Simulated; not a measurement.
**Single-point calculation of GaSb2B**

- system: GaSb2B (Cm, 4 atoms in the cell)
- method: DFT, HSE06, plane waves, PAW (unnamed code)

The structure was built on a prototype by a generator; it need not be a known phase. The run did not end well. The geometry comes from this level: r2SCAN (a point of a series of strains). It belongs to a series of runs on one base structure; here: uniaxial_x strain +3.9%. Figures and captions count atoms from 1; the log counts them from 0 in places.

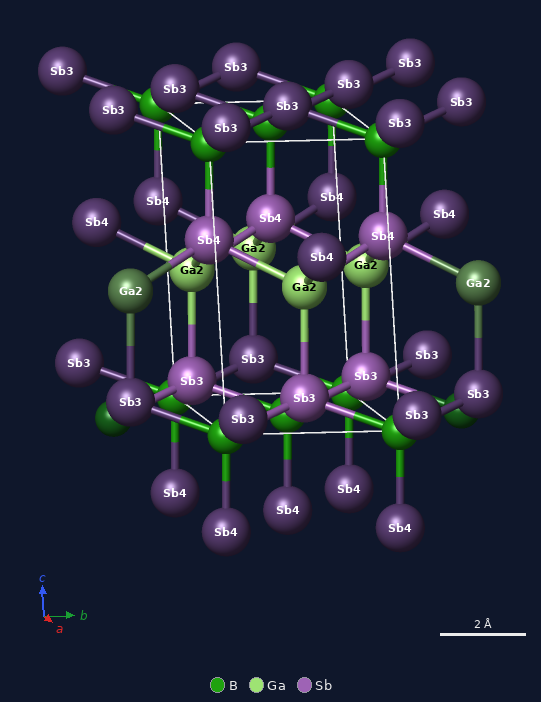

The structure as given in the input (ball-and-stick view of the cell 2 times as large as that of the calculation, set on its symmetry axes, seen slightly off an axis; neighbours outside the cell are drawn fainter; atoms are numbered from 1 in the order of the input).

## What the run reported

```json
{"quantity": "outcome", "value": "stopped at the time limit"}
{"quantity": "space group (tolerance 0.01 Å)", "value": "Cm (8)"}
{"quantity": "hardware", "value": "4 threads of an Arm (aarch64) CPU, shared host"}
{"quantity": "wall time", "value": "91 s (CPU time 5.6 min)"}
{"quantity": "peak memory", "value": "3 GiB"}
```

## What went wrong

The run was cut off by its time limit, so the output is incomplete. The program warns: the exchange loop's threshold is looser than advised for the stress; the SCF threshold is looser than advised for the printed stress.

## Input file
```yaml
crystal:
  lattice:
    - [2.0897369546, 1.1607756334, 6.6608454622]
    - [-2.0897369546, 1.1607756334, 6.6608454622]
    - [0.0, -2.3215512665, 6.6608454623]
  atoms:
    - { symbol: B, position: [0.9989024619, -0.0010975381, -0.0009194941] }
    - { symbol: Ga, position: [0.4972126826, 0.4972126826, 0.504625724] }
    - { symbol: Sb, position: [0.3667501233, 0.3667501233, 0.3679228115] }
    - { symbol: Sb, position: [0.8871347323, 0.8871347323, 0.8783709586] }
kpoints:
  mp_grid: { grid: [6, 6, 6] }
  band_path:
    path:
      - [0.0, 0.0, 0.0]
      - [-0.5, -0.5, -0.5]
      - [-0.5, -0.1869130097, -0.8130869903]
      - [-0.1869130097, 0.1869130097, -0.5]
      - [0.0, 0.0, -0.5]
      - [0.0, 0.3434565049, -0.3434565049]
      - [-0.3434565049, 0.0, -0.6565434951]
      - [-0.5, 0.0, -0.5]
      - [0.057292, 0.127604, 0.119792]
    npoints: 1
hamiltonian:
  xc: hse06
scf:
  occupations: { method: fermi_dirac, width: 0.02 }
  n_extra_bands: 5
output:
  forces: true
  stress: true
  eigenvalues: true
```

Launched with:
```bash
dft run input.yaml --threads 4 --pin off --max-ram 3686MiB --backend cpu --events-out ev --progress --plain --runs-dir out
```

## Output
```
Warning: output.stress: scf.convergence.dr2_threshold = 1e-7 eV (the SCF's general default) is looser than the 4e-10 eV advised for a printed stress (1e-10 eV for each atom of the cell: 4). What an SCF threshold leaves in a stress goes as its square root, and in the free energy as the threshold itself, and one threshold admits the most on a small cell: of the crystals measured, under no hybrid functional and no lock of the moments, on runs that ended without the residual-converged pass, on stresses that held no estimate of that error, the worst erred by over 100 MPa in a component at 1e-7 eV an atom and by under 5 at 1e-10. Set scf.convergence.dr2_threshold to 4e-10 eV or tighter. The threshold is an SCF's pass mark: one that does not reach it within its budget of iterations ends unconverged, or closes short of it on a stop that the run arms, and scf.convergence.dr2_threshold's page says what that costs each kind of run
Warning: output.stress: scf.exx.energy_threshold = 1e-6 eV is looser than the 4e-8 eV advised for a stress under a hybrid functional (1e-8 eV for each atom of the cell: 4). Every SCF of the exchange loop can meet its threshold on dr2 while the loop round them stops early: no threshold on dr2 bounds what that leaves in the stress. Set scf.exx.energy_threshold to 4e-8 eV or tighter. The threshold is the loop's pass mark: a loop that does not reach it within its budget of cycles ends unconverged, and scf.exx.energy_threshold's page has the law
basis.fft_grid_basis auto: the FFT boxes are laid along the combinations [[1, 0, -1], [0, 1, -1], [0, 0, 1]] of the cell's own vectors, 4.061, 4.061 and 7.054 Å long. The dense box has 30×30×48 points. Along the cell's own vectors, as sized, it would have 48×48×48, 2.56 times as many. basis.fft_grid_basis: typed keeps the cell's own vectors: state it where this run's energies or levels are differenced outside the engine with another run's, or held beside a run that keeps those vectors.
scf.n_extra_bands = 5 over 23 filled bands (N_el = 46.0): the run solves 28 bands
Engine: dft, aarch64-unknown-linux-gnu
Pseudopotentials: kind: paw
Pseudopotential: B, paw, valence charge 3, recommended cutoff 420 eV (normal), B.paw
Pseudopotential: Ga, paw, valence charge 13, recommended cutoff 420 eV (normal), Ga.paw
Pseudopotential: Sb, paw, valence charge 15, recommended cutoff 420 eV (normal), Sb.paw
Functional definition: HSE06
  parameter a = 0.25
  parameter omega = 0.11/bohr
  exchange = pbe_x - a*pbe_x_sr(omega) + a*exact_x_sr(omega)
  correlation = pbe_c
Crystal: 4 atoms, lattice volume = 96.944 Å³
Basis set: ecut = 420 eV, 1885 PW (Γ), FFT grids on a1−a3, a2−a3, a3, exchange–correlation on 60×60×96 points (8 copies of the dense FFT grid, shifted against one another)
Bands: 28, of which v1, the nominal top of the filled ones, is band 23 counted from 1 (22 counted from 0)
Symmetry: 2 space group operations
Space group: Cm (ITA 8), of the structure as read, at distance tolerance 4.6e-5 Å
k-points: 68 of 216 (time reversal used)
Non-local potential: B, projectors of the file, l = 0: 2, l = 1: 2, l = 2: 1
Non-local potential: Ga, projectors of the file, l = 0: 2, l = 1: 2, l = 2: 3, l = 3: 1
Non-local potential: Sb, projectors of the file, l = 0: 2, l = 1: 2, l = 2: 2, l = 3: 2
PAW form: soft (Blöchl's): semilocal exchange-correlation on the pseudo side does not see the compensation charge
PAW frozen core: B, regenerated for the run's functional, and the local potential with it (the file was generated under x = pbe(κ = 0.804, μ = 0.2195149727645171), c = pbe(β = 0.06672455060314922))
PAW frozen core: Ga, regenerated for the run's functional, and the local potential with it (the file was generated under x = pbe(κ = 0.804, μ = 0.2195149727645171), c = pbe(β = 0.06672455060314922))
PAW frozen core: Sb, regenerated for the run's functional, and the local potential with it (the file was generated under x = pbe(κ = 0.804, μ = 0.2195149727645171), c = pbe(β = 0.06672455060314922))
PAW one-centre angular grid: B, 110 points (default); XC on 64 Gauss nodes
PAW one-centre angular grid: Ga, 590 points (default); XC on 64 Gauss nodes
PAW one-centre angular grid: Sb, 590 points (default); XC on 64 Gauss nodes
Initial density: superposition of atomic densities (neutral atoms: chi_scale 0, normalization atom), corrected by the library's trained network
Initial wavefunctions: pseudopotential atomic-orbital guess
Functional: x = pbe(κ = 0.804, μ = 0.2195149727645171), c = pbe(β = 0.06672455060314922), warm-up for x = pbe(κ = 0.804, μ = 0.2195149727645171) + 0.25 (exact − pbe) at short range (hse, ω = 0.20786987370883472 Å⁻¹), c = pbe(β = 0.06672455060314922); HSE06 as pw.x's `hse` composes it (authors' and Libxc's form: `xc: wpbeh`)
SCF iter   1: F=—  HF=-16906.734192 eV  |F-HF|=—  |Δ(HF+E_count)|=         —  Δρ=1.84e-3  dr2=6.67e-3  ethr=1.77e-3  ⟨swp⟩=6.9  Hψ=7596  notcnv=0
preconditioner: auto → Kerker (q_TF=auto, 2.410 Å⁻¹)  [metal: Δε(μ)=0.028 eV  Ē_g=11.888 eV  σ=0.020 eV  W_gap=0.31  n_scr=28 (ndim 8)  ℏωp=19.2 eV  f_vac=0.040  D(μ)=0.30/eV (n_scr^D=0)]
SCF iter   2: F=—  HF=-16906.734587 eV  |F-HF|=—  |Δ(HF+E_count)|=   3.95e-4  Δρ=1.04e-3  dr2=2.38e-3  ethr=1.45e-5  ⟨swp⟩=3.5  Hψ=5487  notcnv=0  defer=12
preconditioner: auto → none  [insulator: Δε(μ)=0.147 eV  Ē_g=11.876 eV  σ=0.020 eV  W_gap=0.50  n_scr=28 (ndim 8)  ℏωp=19.2 eV  f_vac=0.040  D(μ)=0.31/eV (n_scr^D=0)]
SCF iter   3: F=—  HF=-16906.734838 eV  |F-HF|=—  |Δ(HF+E_count)|=   2.51e-4  Δρ=6.25e-4  dr2=1.18e-3  ethr=5.18e-6  ⟨swp⟩=4.8  Hψ=5463  notcnv=0  defer=11
iter 4 solved again at ethr=1.68e-7 eV; its pass at ethr=2.57e-6 eV (dr2=7.72e-5 eV) is discarded
SCF iter   4: F=—  HF=-16906.734498 eV  |F-HF|=—  |Δ(HF+E_count)|=   3.41e-4  Δρ=1.56e-4  dr2=7.94e-5  ethr=1.68e-7  ⟨swp⟩=2.3  Hψ=8427  notcnv=0
SCF iter   5: F=—  HF=-16906.734499 eV  |F-HF|=—  |Δ(HF+E_count)|=   1.27e-6  Δρ=5.83e-5  dr2=3.13e-6  ethr=1.68e-7  ⟨swp⟩=3.2  Hψ=3848  notcnv=0
SCF iter   6: F=—  HF=-16906.734503 eV  |F-HF|=—  |Δ(HF+E_count)|=   4.12e-6  Δρ=1.96e-5  dr2=4.25e-7  ethr=6.81e-9  ⟨swp⟩=4.0  Hψ=5238  notcnv=0
SCF iter   7: F=—  HF=-16906.734503 eV  |F-HF|=—  |Δ(HF+E_count)|=   1.54e-7  Δρ=8.60e-6  dr2=9.77e-8  ethr=9.25e-10  ⟨swp⟩=4.0  Hψ=5002  notcnv=0
SCF iter   8: F=—  HF=-16906.734503 eV  |F-HF|=—  |Δ(HF+E_count)|=   2.48e-8  Δρ=2.96e-6  dr2=2.35e-8  ethr=2.12e-10  ⟨swp⟩=4.0  Hψ=4052  notcnv=0
SCF iter   9: F=—  HF=-16906.734503 eV  |F-HF|=—  |Δ(HF+E_count)|=   1.74e-9  Δρ=1.23e-6  dr2=1.99e-9  ethr=5.11e-11  ⟨swp⟩=3.3  Hψ=4023  notcnv=0
SCF iter  10: F=-16906.734503 eV  HF=-16906.734503 eV  |F-HF|=5.09e-11  |Δ(HF+E_count)|=  3.49e-10  Δρ=5.28e-7  dr2=2.03e-10  ethr=4.32e-12  ⟨swp⟩=3.6  Hψ=4644  notcnv=0
SCF 1 converged in 10 iterations: F = -16906.734503 eV  dr2 = 2.03e-10
  greatest PAW one-centre occupation: 0.995 electrons in one spin orbital (limit 2), on the Sb atom at site 3 (counted from 0), in its partial waves of l = 2
Initial density: handed on by an earlier stage of this run
Initial wavefunctions: those handed on with the density
Functional: x = pbe(κ = 0.804, μ = 0.2195149727645171) + 0.25 (exact − pbe) at short range (hse, ω = 0.20786987370883472 Å⁻¹), c = pbe(β = 0.06672455060314922); HSE06 as pw.x's `hse` composes it (authors' and Libxc's form: `xc: wpbeh`)
Exchange kernel: α = 0.2500, screened, ω = 0.2079 Å⁻¹, Wigner–Seitz truncation, v(0) = 1046.8251 eV·Å³, q-mesh 6×6×6, nearest image of the exchange supercell L = 24.37 Å, pair-density grid 18×18×30, without the augmentation charges, whose exchange is taken in its separable form by FFT convolution over the k-point mesh (sized by the pseudopotential files, 24×24×45 at the most), smooth part of the exact exchange by density-matrix convolution
Frozen-core exchange: fock
iter 1 solved again at ethr=6.61e-5 eV; its pass at ethr=1.00e-1 eV (dr2=3.04e-2 eV) is discarded
SCF iter   1: F=—  HF=-16915.949744 eV  |F-HF|=—  |Δ(HF+E_count)|=         —  Δρ=9.66e-3  dr2=5.25e-2  ethr=6.61e-5  ⟨swp⟩=5.1  Hψ=10645  notcnv=0
eigensolver tolerance schedule calibrated: the retry pair's looser diagonalisation under-reported the residual by θ = 0.36 (0.11/decade); ethr = c·dr2/N_el runs at the constant in force after the calibration composes with the one it found (an armed cap, an earlier calibration), c = 7.7e-2
preconditioner: auto → none  [insulator: Δε(μ)=0.245 eV  Ē_g=14.058 eV  σ=0.020 eV  W_gap=1.00  n_scr=28 (ndim 8)  ℏωp=19.2 eV  f_vac=0.036  D(μ)=0.00/eV (n_scr^D=0)]
SCF iter   2: F=—  HF=-16915.931988 eV  |F-HF|=—  |Δ(HF+E_count)|=   1.78e-2  Δρ=2.57e-3  dr2=1.54e-2  ethr=6.61e-5  ⟨swp⟩=4.9  Hψ=5772  notcnv=0
SCF iter   3: F=—  HF=-16915.929242 eV  |F-HF|=—  |Δ(HF+E_count)|=   2.75e-3  Δρ=1.82e-3  dr2=3.93e-3  ethr=1.78e-5  ⟨swp⟩=4.9  Hψ=5276  notcnv=0  defer=1
SCF iter   4: F=—  HF=-16915.943989 eV  |F-HF|=—  |Δ(HF+E_count)|=   1.47e-2  Δρ=1.95e-3  dr2=1.83e-3  ethr=3.87e-6  ⟨swp⟩=4.5  Hψ=6213  notcnv=0
SCF iter   5: F=—  HF=-16915.943531 eV  |F-HF|=—  |Δ(HF+E_count)|=   4.58e-4  Δρ=6.28e-4  dr2=2.35e-4  ethr=2.95e-6  ⟨swp⟩=3.0  Hψ=4157  notcnv=0
SCF iter   6: F=—  HF=-16915.943478 eV  |F-HF|=—  |Δ(HF+E_count)|=   5.26e-5  Δρ=1.29e-4  dr2=7.20e-5  ethr=2.76e-7  ⟨swp⟩=4.0  Hψ=4085  notcnv=0
SCF iter   7: F=—  HF=-16915.943842 eV  |F-HF|=—  |Δ(HF+E_count)|=   3.64e-4  Δρ=1.64e-4  dr2=4.12e-5  ethr=1.91e-8  ⟨swp⟩=5.0  Hψ=6260  notcnv=0
SCF iter   8: F=-16915.943831 eV  HF=-16915.943832 eV  |F-HF|=6.20e-7  |Δ(HF+E_count)|=   1.02e-5  Δρ=2.83e-5  dr2=3.71e-6  ethr=1.91e-8  ⟨swp⟩=4.0  Hψ=4553  notcnv=0
SCF 2 stopped early in 8 iterations: F = -16915.943831 eV  dr2 = 3.71e-6
  Residual-converged pass: ⟨swp⟩=4.1  Hψ=5575  notcnv=0  max |occ|·‖R‖ = 6.6e-6 eV (tolerance 6.7e-6 eV)  dr2=3.72e-6  dr2_onsite=1.36e-7  max |Δocc| = 1.2e-10
  greatest PAW one-centre occupation: 0.996 electrons in one spin orbital (limit 2), on the Sb atom at site 3 (counted from 0), in its partial waves of l = 2
hybrid outer 1: dexx = +1.664e-2 eV, tail = 8.29e-5 eV
Exchange kernel: α = 0.2500, screened, ω = 0.2079 Å⁻¹, Wigner–Seitz truncation, v(0) = 1046.8251 eV·Å³, q-mesh 6×6×6, nearest image of the exchange supercell L = 24.37 Å, pair-density grid 18×18×30, without the augmentation charges, whose exchange is taken in its separable form by FFT convolution over the k-point mesh (sized by the pseudopotential files, 24×24×45 at the most), smooth part of the exact exchange by density-matrix convolution
Frozen-core exchange: fock
SCF iter   1: F=—  HF=-16915.943733 eV  |F-HF|=—  |Δ(HF+E_count)|=         —  Δρ=4.02e-5  dr2=3.01e-6  ethr=9.02e-7  ⟨swp⟩=5.7  Hψ=4456  notcnv=0
preconditioner: auto → none  [insulator: Δε(μ)=0.259 eV  Ē_g=13.904 eV  σ=0.020 eV  W_gap=1.00  n_scr=28 (ndim 8)  ℏωp=19.2 eV  f_vac=0.037  D(μ)=0.00/eV (n_scr^D=0)]
SCF iter   2: F=—  HF=-16915.943735 eV  |F-HF|=—  |Δ(HF+E_count)|=   1.56e-6  Δρ=2.25e-5  dr2=7.77e-7  ethr=6.05e-9  ⟨swp⟩=4.4  Hψ=5052  notcnv=0  defer=4
SCF iter   3: F=—  HF=-16915.943735 eV  |F-HF|=—  |Δ(HF+E_count)|=   1.88e-7  Δρ=8.26e-6  dr2=6.56e-8  ethr=1.46e-9  ⟨swp⟩=3.3  Hψ=3856  notcnv=0  defer=1
SCF iter   4: F=—  HF=-16915.943735 eV  |F-HF|=—  |Δ(HF+E_count)|=   1.09e-7  Δρ=2.83e-6  dr2=2.24e-8  ethr=1.14e-10  ⟨swp⟩=4.7  Hψ=5741  notcnv=0  defer=11
SCF iter   5: F=—  HF=-16915.943735 eV  |F-HF|=—  |Δ(HF+E_count)|=   5.88e-9  Δρ=6.03e-7  dr2=7.78e-10  ethr=4.59e-11  ⟨swp⟩=3.2  Hψ=3855  notcnv=0  defer=2
SCF iter   6: F=-16915.943735 eV  HF=-16915.943735 eV  |F-HF|=2.44e-10  |Δ(HF+E_count)|=   2.03e-9  Δρ=5.18e-7  dr2=3.22e-10  ethr=1.14e-12  ⟨swp⟩=4.8  Hψ=6154  notcnv=0  defer=17
SCF 3 converged in 6 iterations: F = -16915.943735 eV  dr2 = 3.22e-10
  Residual-converged pass: ⟨swp⟩=3.0  Hψ=3819  notcnv=0  max |occ|·‖R‖ = 2.7e-7 eV (tolerance 2.7e-7 eV)  dr2=3.22e-10  dr2_onsite=3.75e-11  max |Δocc| = 1.2e-12
hybrid outer 2: dexx = +1.560e-6 eV, tail = 2.43e-8 eV, Δε = 2.91e-3 eV (about 7.67e-5 eV left of the loop's levels), ΔF = 8.83e-3 eV/Å (tail 1.06e-3)
Exchange kernel: α = 0.2500, screened, ω = 0.2079 Å⁻¹, Wigner–Seitz truncation, v(0) = 1046.8251 eV·Å³, q-mesh 6×6×6, nearest image of the exchange supercell L = 24.37 Å, pair-density grid 18×18×30, without the augmentation charges, whose exchange is taken in its separable form by FFT convolution over the k-point mesh (sized by the pseudopotential files, 24×24×45 at the most), smooth part of the exact exchange by density-matrix convolution
Frozen-core exchange: fock
SCF iter   1: F=—  HF=-16915.943735 eV  |F-HF|=—  |Δ(HF+E_count)|=         —  Δρ=1.98e-6  dr2=2.60e-9  ethr=2.64e-10  ⟨swp⟩=7.9  Hψ=4999  notcnv=0
preconditioner: auto → none  [insulator: Δε(μ)=0.259 eV  Ē_g=13.903 eV  σ=0.020 eV  W_gap=1.00  n_scr=28 (ndim 8)  ℏωp=19.2 eV  f_vac=0.037  D(μ)=0.00/eV (n_scr^D=0)]
SCF iter   2: F=—  HF=-16915.943735 eV  |F-HF|=—  |Δ(HF+E_count)|=  6.15e-10  Δρ=4.50e-7  dr2=1.86e-10  ethr=5.09e-12  ⟨swp⟩=4.0  Hψ=4711  notcnv=0
SCF iter   3: F=-16915.943735 eV  HF=-16915.943735 eV  |F-HF|=3.27e-11  |Δ(HF+E_count)|=  7.97e-10  Δρ=2.06e-7  dr2=4.40e-11  ethr=1.00e-12  ⟨swp⟩=3.7  Hψ=4229  notcnv=0
SCF 4 converged in 3 iterations: F = -16915.943735 eV  dr2 = 4.40e-11
```

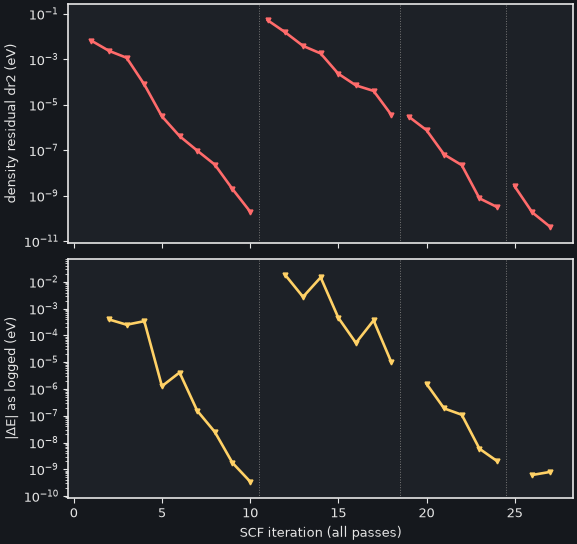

Convergence of the self-consistent field: density residual dr2 and size of the energy change against the SCF iteration. The run starts with a semilocal functional; after that each stretch between dotted lines is one SCF of the hybrid functional between two exact rebuilds of the exchange operator by the outer loop. Early passes are stopped at a loose threshold. The passes take 10, 8, 6 and 3 iterations.

```
  Residual-converged pass: ⟨swp⟩=3.3  Hψ=4779  notcnv=0  max |occ|·‖R‖ = 2.7e-7 eV (tolerance 2.7e-7 eV)  dr2=4.73e-11  dr2_onsite=8.64e-12  max |Δocc| = 1.6e-14
```
